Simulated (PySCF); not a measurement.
NMR shielding calculation, with input and output: C$_{2}$H$_{11}$NSi$_{2}$

C$_{2}$H$_{11}$NSi$_{2}$, computed with GIAO PBE0/pcSseg-1 NMR shielding, non-relativistic, gas phase (PySCF 2.14.0).

The geometry comes from this level: GFN2-xTB, NEB image 3 of 0 to 8. It belongs to a series of runs on one base structure; here: NEB image 3 of 0 to 8. Figures and captions count atoms from 1; the log counts them from 0 in places.

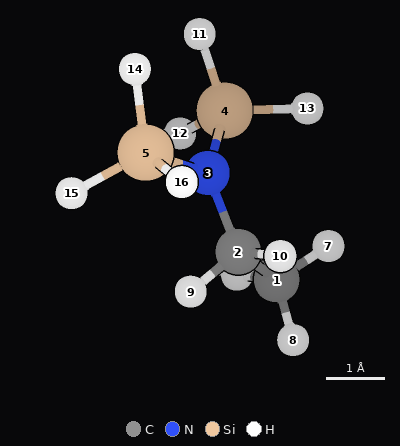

Fig. 1: The input geometry (ball-and-stick view, seen at a tilt; atoms are numbered from 1 in the order of the input). Bond lengths as drawn: C–C 1.52 Å, C–H 1.09 to 1.10 Å, C–N 1.46 Å, H–Si 1.46 to 1.47 Å and N–Si 1.73 to 1.74 Å.

Input file
```
{"job": {"kind": "nmr", "xc": "PBE0", "basis": "pcSseg-1", "pop": false}, "charge": 0, "multiplicity": 1}
C      1.853200     0.098600     0.777900
C      1.014200    -0.242900    -0.441800
N     -0.426400    -0.292500    -0.225800
Si    -1.127700    -0.180300     1.355900
Si    -1.342500    -0.295700    -1.703600
H      1.539000     1.046400     1.206200
H      1.771700    -0.673300     1.536900
H      2.897200     0.180400     0.480900
H      1.225000     0.500300    -1.221400
H      1.341500    -1.215900    -0.833900
H     -2.532000    -0.544900     1.201500
H     -1.027900     1.184900     1.894400
H     -0.476500    -1.115800     2.277500
H     -2.707900    -0.683500    -1.380200
H     -1.293600     1.039300    -2.317500
H     -0.714800    -1.256300    -2.618300
```

The first line tells a small driver script what to run in PySCF; the rest is the geometry in Å.

Hardware: 1 CPU thread, shared host.

Launch command:
```bash
OMP_NUM_THREADS=1 python <driver script> task.json out
```

Output
```
coarse grid: 13304 points
cycle   1  E = -716.0621196099  dE =  1.857e-01  |g| = 4.188e-01  |ddm| = 3.429e+00
cycle   2  E = -716.0223027958  dE =  3.982e-02  |g| = 5.927e-01  |ddm| = 9.373e-01
cycle   3  E = -716.1010151274  dE = -7.871e-02  |g| = 7.433e-02  |ddm| = 6.234e-01
cycle   4  E = -716.1020775532  dE = -1.062e-03  |g| = 2.476e-02  |ddm| = 7.724e-02
cycle   5  E = -716.1022206202  dE = -1.431e-04  |g| = 4.720e-03  |ddm| = 2.210e-02
cycle   6  E = -716.1022250570  dE = -4.437e-06  |g| = 8.526e-04  |ddm| = 4.570e-03
final grid: 116352 points
cycle   7  E = -716.1288555003  dE = -2.151e-05  |g| = 7.172e-03  |ddm| = 2.298e-02
cycle   8  E = -716.1288461401  dE =  9.360e-06  |g| = 9.504e-03  |ddm| = 1.479e-02
cycle   9  E = -716.1288680834  dE = -2.194e-05  |g| = 1.073e-03  |ddm| = 8.859e-03
cycle  10  E = -716.1288683155  dE = -2.321e-07  |g| = 2.223e-04  |ddm| = 9.746e-04
cycle  11  E = -716.1288683255  dE = -1.009e-08  |g| = 3.450e-05  |ddm| = 1.933e-04
cycle  12  E = -716.1288683258  dE = -2.424e-10  |g| = 1.261e-05  |ddm| = 5.069e-05
```

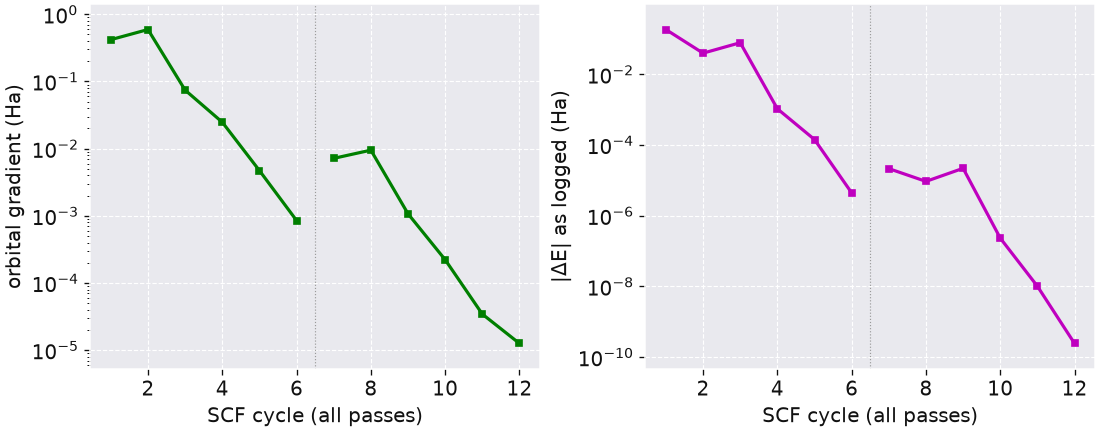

Fig. 2: Convergence of the self-consistent field: orbital gradient and size of the energy change against the SCF cycle. The dotted line marks the change from a coarse to the final integration grid. The first 6 cycles use a coarse grid, the final grid takes over at cycle 7, and the field converges after 12 cycles in all.

```
converged SCF energy = -716.1288683258

GIAO shielding tensors (ppm)
atom      isotropic    diamagn.    paramagn.     s11        s22        s33       span
  0 C      170.884     249.326     -78.442    155.857    170.555    186.240     30.384
  1 C      141.585     243.796    -102.211    121.337    132.815    170.604     49.267
  2 N      265.511     329.562     -64.051    236.091    251.242    309.200     73.109
  3 Si     409.987     880.982    -470.995    374.272    382.852    472.837     98.565
  4 Si     394.606     880.633    -486.026    349.578    354.783    479.458    129.880
  5 H       30.154      31.087      -0.934     26.213     28.996     35.252      9.039
  6 H       29.846      30.849      -1.003     25.639     28.775     35.126      9.487
  7 H       30.481      28.555       1.926     25.887     27.665     37.889     12.002
  8 H       28.737      31.389      -2.652     22.936     29.130     34.145     11.209
  9 H       28.411      30.640      -2.229     22.925     28.006     34.302     11.377
 10 H       27.146      30.543      -3.397     23.610     26.156     31.673      8.063
 11 H       26.894      30.168      -3.275     23.340     24.580     32.761      9.421
 12 H       26.766      30.388      -3.623     23.059     25.274     31.964      8.906
 13 H       27.009      30.124      -3.115     23.303     25.880     31.845      8.541
 14 H       27.066      29.701      -2.635     23.153     25.278     32.766      9.612
 15 H       27.142      29.605      -2.463     23.819     25.146     32.462      8.643
```

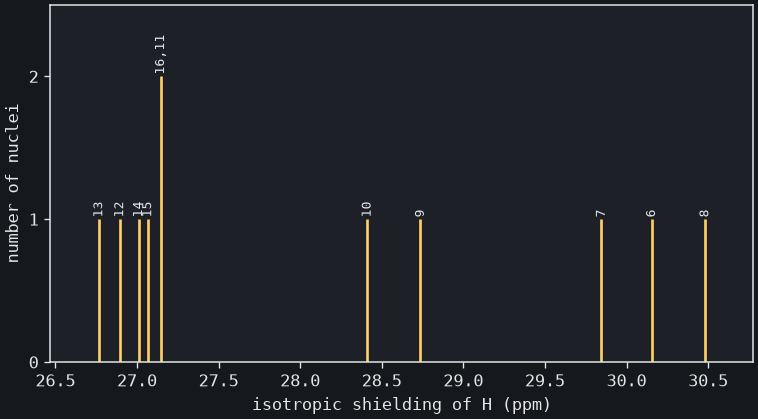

Fig. 3: Isotropic shieldings of the hydrogen nuclei in this fixed geometry, labelled by atom number; shielding grows to the right, so chemical shift grows to the left. The least shielded is H13 (26.8 ppm), the most shielded H8 (30.5 ppm).

Results in brief

- outcome: converged
- total energy: −716.128868 hartree
- HOMO: −6.75 eV
- LUMO: 0.43 eV
- dipole moment: 0.96 D
- isotropic shielding, C: 141.6 to 170.9 ppm
- isotropic shielding, N: 265.5 ppm
- isotropic shielding, Si: 394.6 to 410.0 ppm
- isotropic shielding, H: 26.8 to 30.5 ppm
- wall time: 41 s
- peak memory: 0.85 GiB

Hardware: one thread of AMD EPYC. The machine was shared with other jobs.
